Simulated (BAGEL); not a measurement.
# HF/def2-SVPD (density fitting with qzvpp-jkfit) run of C2H4BCl (SMILES ClB1CC1)

What is the vertical electron affinity of C2H4BCl at HF/def2-SVPD (density fitting with qzvpp-jkfit)? 

The calculation is run with BAGEL 1.2.2.

7 further runs of the same task are left out: 6 that didn't finish, 1 set aside as unsound or not needed.

## (1) Starting point

C2H4BCl: 8 atoms, total charge 0, spin state singlet. SMILES: `ClB1CC1`. Geometry: relaxed at PBE0-D4/def2-TZVP.

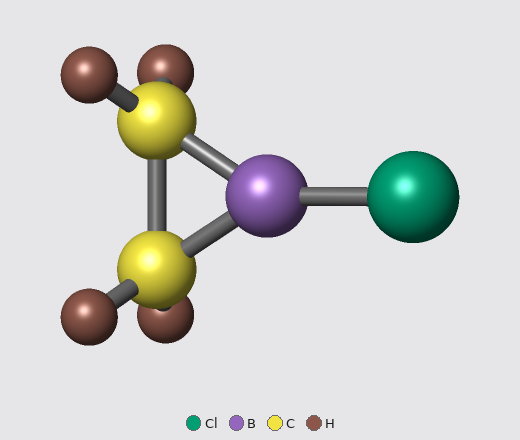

Viewed from a chosen angle; chlorine teal, boron purple, carbon yellow, hydrogen brown.

## (2) The energy at HF/def2-SVPD (density fitting with qzvpp-jkfit)

File input.json:

```json
{ "bagel" : [

{
  "title" : "molecule",
  "basis" : "def2-svpd.json",
  "df_basis" : "qzvpp-jkfit",
  "angstrom" : "true",
  "geometry" : [
    { "atom" : "Cl", "xyz" : [   -2.493000,    0.742700,   -0.419700 ] },
    { "atom" : "B", "xyz" : [   -0.868600,    0.256400,   -0.152000 ] },
    { "atom" : "C", "xyz" : [    0.564700,    0.635200,    0.151600 ] },
    { "atom" : "C", "xyz" : [    0.151300,   -0.857000,   -0.051400 ] },
    { "atom" : "H", "xyz" : [    1.189700,    1.082900,   -0.616100 ] },
    { "atom" : "H", "xyz" : [    0.853700,    0.935000,    1.155100 ] },
    { "atom" : "H", "xyz" : [    0.515300,   -1.352300,   -0.947300 ] },
    { "atom" : "H", "xyz" : [    0.179100,   -1.500100,    0.823900 ] }
  ]
},
{ "title" : "hf" },
{ "title" : "print", "file" : "orbitals.molden", "orbitals" : "true" }

]}
```

The basis set def2-SVPD is read from a file made from the Basis Set Exchange's data (not shown).

Launch:

```console
$ BAGEL_NUM_THREADS=1 BAGEL input.json > input.out
```

The log of the run:

```text
* using 1 threads per process

  ===============================================================
  ===============================================================

  *** Geometry ***

  { "atom" : "Cl", "xyz" : [     -4.711087,      1.403500,     -0.793118 ] },
  { "atom" : "B", "xyz" : [     -1.641416,      0.484526,     -0.287238 ] },
  { "atom" : "C", "xyz" : [      1.067128,      1.200354,      0.286482 ] },
  { "atom" : "C", "xyz" : [      0.285916,     -1.619495,     -0.097132 ] },
  { "atom" : "H", "xyz" : [      2.248207,      2.046384,     -1.164260 ] },
  { "atom" : "H", "xyz" : [      1.613259,      1.766894,      2.182823 ] },
  { "atom" : "H", "xyz" : [      0.973776,     -2.555477,     -1.790138 ] },
  { "atom" : "H", "xyz" : [      0.338450,     -2.834778,      1.556945 ] },

  Number of auxiliary basis functions:      425

  Since a DF basis is specified, we compute 2- and 3-index integrals:
    o Being stored without compression. Storage requirement is 0.048 GB

  Number of basis functions:      119
  Number of electrons      :       38

    * METHOD: MOLECULE                             0.21

  *** RHF ***

  === Nuclear Repulsion ===
   127.0722980802

      * DIIS with orbital gradients will be used.

  === RHF iteration (def2-svpd.json) ===
      0       -561.87935600          0.01388987           0.07
      1       -562.00296432          0.00742499           0.07
      2       -562.02568063          0.00140091           0.07
      3       -562.02740372          0.00023261           0.07
      4       -562.02746568          0.00008196           0.07
      5       -562.02747277          0.00002155           0.07
      6       -562.02747319          0.00000744           0.07
      7       -562.02747324          0.00000142           0.07
      8       -562.02747324          0.00000047           0.07
      9       -562.02747324          0.00000016           0.07
     10       -562.02747325          0.00000004           0.07
     11       -562.02747325          0.00000001           0.07
     12       -562.02747325          0.00000000           0.07
    * SCF iteration converged.

    * Permanent dipole moment:
           (   -0.399434,     0.119561,    -0.065833) a.u.

    * METHOD: HF                                   1.10

    * METHOD: PRINT                                0.04

  ===============================================================
```

It took 1.5 s on 1 thread of Arm Neoverse V1, shared host; peak memory 0.14 GiB.

## (3) The doublet anion, same level

input.json: that of step 2 with these lines changed.

```diff
@@ -18,3 +18,3 @@
 },
-{ "title" : "hf" },
+{ "title" : "uhf", "charge" : -1, "nopen" : 1 },
 { "title" : "print", "file" : "orbitals.molden", "orbitals" : "true" }
```

The basis set def2-SVPD is read from a file made from the Basis Set Exchange's data (not shown).

Launch:

```console
$ BAGEL_NUM_THREADS=1 BAGEL input.json > input.out
```

The log of the run:

```text
* using 1 threads per process

  ===============================================================
  ===============================================================

  *** Geometry ***

  { "atom" : "Cl", "xyz" : [     -4.711087,      1.403500,     -0.793118 ] },
  { "atom" : "B", "xyz" : [     -1.641416,      0.484526,     -0.287238 ] },
  { "atom" : "C", "xyz" : [      1.067128,      1.200354,      0.286482 ] },
  { "atom" : "C", "xyz" : [      0.285916,     -1.619495,     -0.097132 ] },
  { "atom" : "H", "xyz" : [      2.248207,      2.046384,     -1.164260 ] },
  { "atom" : "H", "xyz" : [      1.613259,      1.766894,      2.182823 ] },
  { "atom" : "H", "xyz" : [      0.973776,     -2.555477,     -1.790138 ] },
  { "atom" : "H", "xyz" : [      0.338450,     -2.834778,      1.556945 ] },

  Number of auxiliary basis functions:      425

  Since a DF basis is specified, we compute 2- and 3-index integrals:
    o Being stored without compression. Storage requirement is 0.048 GB

  Number of basis functions:      119
  Number of electrons      :       38

    * METHOD: MOLECULE                             0.22

  *** Open-shell HF ***

  === Nuclear Repulsion ===
   127.0722980802

      * DIIS with orbital gradients will be used.

  === UHF iteration (def2-svpd.json) ===
      0       -561.73309522          0.03749760           0.14
      1       -561.90353463          0.02428766           0.14
      2       -561.94767113          0.01305567           0.14
      3       -561.96803222          0.00122753           0.14
      4       -561.96860089          0.00026071           0.14
      5       -561.96867770          0.00008970           0.14
      6       -561.96870980          0.00002896           0.14
      7       -561.96871892          0.00001134           0.14
      8       -561.96872127          0.00000420           0.14
      9       -561.96872186          0.00000151           0.14
     10       -561.96872200          0.00000061           0.14
     11       -561.96872205          0.00000039           0.14
     12       -561.96872207          0.00000019           0.14
     13       -561.96872208          0.00000007           0.14
     14       -561.96872208          0.00000003           0.14
     15       -561.96872208          0.00000002           0.14
     16       -561.96872208          0.00000001           0.14
    * SCF iteration converged.

    * S^2 (UHF) is 0.7665

    * Permanent dipole moment:
           (    0.186561,    -0.055895,     0.030775) a.u.

    * METHOD: UHF                                  2.58

    * METHOD: PRINT                                0.03

  ===============================================================
```

It took 3 s on 1 thread of Arm Neoverse V1, shared host; peak memory 0.14 GiB.

## (4) What came out

At HF/def2-SVPD (density fitting with qzvpp-jkfit):

| quantity | value |
| --- | --- |
| singlet C2H4BCl: total energy | -562.02747 Eh |
| singlet C2H4BCl: dipole moment | 1.07 D |
| singlet C2H4BCl: HOMO energy | -10.42 eV |
| singlet C2H4BCl: LUMO energy | 1.69 eV |
| singlet C2H4BCl: HOMO–LUMO gap | 12.11 eV |
| doublet anion: total energy | -561.96872 Eh |
| doublet anion: ⟨S²⟩ | 0.766 |
| vertical electron affinity (to the doublet anion) | -1.599 eV |

**Reading.** The anion lies 1.60 eV (154 kJ/mol) above the neutral: the electron isn't bound at this level, and such a value depends on the basis. Hartree–Fock misses the correlation that binds many anions.
